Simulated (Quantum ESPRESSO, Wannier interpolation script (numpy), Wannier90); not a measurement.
# Spin Hall response of 1T TaS2 monolayer, part 3 of 3

Wanted: a Wannier model of 1T TaS2 monolayer with spin–orbit coupling and its spin Hall conductivity.

Quantum ESPRESSO and Wannier90; PBE, plane waves, spinors with spin–orbit coupling; Wannier interpolation.

So far. Step 10 (Interpolation on dense meshes): The model follows the run's bands within 1.5 eV of the Fermi energy to 31 meV r.m.s. and 112 meV at worst, inside the 50 and 400 meV that were set as limits. Step 10 (Interpolation on dense meshes): On the meshes from coarse to fine the spin Hall component z:xy at 100 K reads -0.090, -0.090 and -0.090 (hbar/e) e²/h. The value is small.

### 11. Spin Hall conductivity by postw90

Level of this step: PBE plane-wave DFT on spinors with spin-orbit coupling, PseudoDojo norm-conserving fully relativistic potentials; Wannier interpolation, rigid bands, intrinsic parts (Wannier90).

postw90 gives one component by its own formula, as a check of size and sign.

w.win

```
(the same file with)
berry = true
berry_task = shc
shc_method = qiao
berry_kmesh = 55 55 1
shc_alpha = 1
shc_beta = 2
shc_gamma = 3
kubo_adpt_smr = false
kubo_smr_fixed_en_width = 0.1
fermi_energy_min = -0.4338
fermi_energy_max = 1.5662
fermi_energy_step = 0.1
```

Started as:

```bash
> OMP_NUM_THREADS=1 mpirun -n 4 postw90.x w > shc.out
```

The program printed:

```text
[excerpt: banners, tables of k-points and intermediate centres left out]
                                    SYSTEM
                                    ------
                              Lattice Vectors (Ang)
                    a_1     3.378389   0.000000   0.000000
                    a_2    -1.689194   2.925770   0.000000
                    a_3     0.000000   0.000000  16.170000
                   Unit Cell Volume:     159.83058  (Ang^3)
                        Reciprocal-Space Vectors (Ang^-1)
                    b_1     1.859817   1.073766  -0.000000
                    b_2     0.000000   2.147532   0.000000
                    b_3     0.000000  -0.000000   0.388571
 *----------------------------------------------------------------------------*
 |   Site       Fractional Coordinate          Cartesian Coordinate (Ang)     |
 +----------------------------------------------------------------------------+
 | ta   1   0.00000   0.00000   0.50000   |    0.00000   0.00000   8.08500    |
 | s    1   0.33333   0.66667   0.59484   |   -0.00000   1.95051   9.61852    |
 | s    2   0.66667   0.33333   0.40516   |    1.68919   0.97526   6.55148    |
 *----------------------------------------------------------------------------*
 *-------------------------------- POSTW90 -----------------------------------*
 |  Number of Wannier Functions               :                28             |
 |  Number of electrons per state             :                 1             |
 |  Scissor shift applied to conduction bands :             0.000             |
 |  Number of valence bands                   :       not defined             |
 |  Fermi energy     :      21 steps from   -0.434 to    1.566 eV             |
 |  Output verbosity (1=low, 5=high)          :                 1             |
[... cut ...]
 | Completeness relation is fully satisfied [Eq. (B1), PRB 56, 12847 (1997)]  |
 +----------------------------------------------------------------------------+
 |                  b_k Vectors (Ang^-1) and Weights (Ang^2)                  |
 |                  ----------------------------------------                  |
 |            No.         b_k(x)      b_k(y)      b_k(z)        w_b           |
 |            ---        --------------------------------     --------        |
 +----------------------------------------------------------------------------+
 |                           b_k Directions (Ang^-1)                          |
 |                           -----------------------                          |
 |            No.           x           y           z                         |
 |            ---        --------------------------------                     |
 +----------------------------------------------------------------------------+
 Reading restart information from file w.chk :
 written on   at 00:13:55 ... done
 Reading overlaps from w.mmn in get_AA_R
 Computed and read Wannier centres different. This can happen for guiding_centres=T
 Reading spin matrices from w.spn in get_SS_R : Created
 Reading spin matrices from w.spn in get_SHC_R : Created
 Reading overlaps from w.mmn in get_SHC_R
 Properties calculated in module  b e r r y
   * Spin Hall Conductivity
     Qiao's SHC (Phys.Rev.B 98.214402)
     Fermi energy scan
 Calculation started
   k-points       wall      diff
 Interpolation grid: 55 55 1
 Using fixed smearing
       fixed smearing width    0.100 eV
 Output data files related to Spin Hall conductivity:
   * w-shc-fermiscan.dat
 All done: postw90 exiting
```

T = 0 K, mesh [55, 55, 1]. Table of spin Hall conductivity, z:xy by shift of the Fermi energy, zero at the Fermi energy typed for the model:

```
shift of the Fermi energy (eV)  spin Hall conductivity, z:xy ((hbar/e) e²/h)
                        -1.000                                          0.19
                        -0.900                                         0.089
                        -0.800                                        -0.053
                        -0.700                                        -0.055
                        -0.600                                        -0.059
                        -0.500                                        -0.061
                        -0.400                                        -0.063
                        -0.300                                        -0.066
                        -0.200                                        -0.069
                        -0.100                                        -0.074
                         0.000                                        -0.084
                         0.100                                        -0.212
                         0.200                                        -0.153
                         0.300                                        -0.148
                         0.400                                        -0.159
                         0.500                                        -0.169
                         0.600                                        -0.211
                         0.700                                        -0.269
                         0.800                                        -0.259
                         0.900                                        -0.246
                         1.000                                        -0.234
```

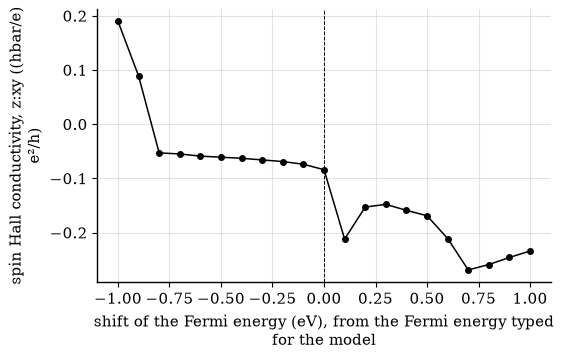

Spin Hall conductivity, z:xy, plotted against shift of the Fermi energy.

The scan is centred on the Fermi energy typed for the model. At zero temperature and on this coarse mesh it is a rough check: at zero shift it gives -0.084 against -0.090 from the script's dense sum.

### 12. Summary of results

| Quantity | Value |
| --- | --- |
| spin Hall conductivity z:xy (spin:current,field) at 100 K | -0.09 (hbar/e) e²/h |
| Wannier functions | 28, miss along the path 31 meV r.m.s. near the Fermi energy |

**Reading.** The spin Hall conductivity z:xy is -0.09 (hbar/e) e²/h. Only the intrinsic part is computed; wherever there are carriers, scattering adds side-jump and skew parts of either sign.

[Logs and program files are shortened in this print: banners, set-up blocks, solver, clock and traceback lines can be left out without a mark of their own.]

[Logs are printed without paths, hosts, clocks, repeated set-up lines and the standing remarks that a program may print on its own settings, such as how far it seeks lower states.]

[Hosts, paths, dates, database ids (printed as entryN), source tags and the programs' standing remarks are cut or masked in the printed files.]

[Where a cell is said to come from a database of computed structures, the database is the Materials Project.]

[Lattice constants of own cells that a recipe calls measured were typed without a cited source.]

[This study's Quantum ESPRESSO runs used version 7.5.]
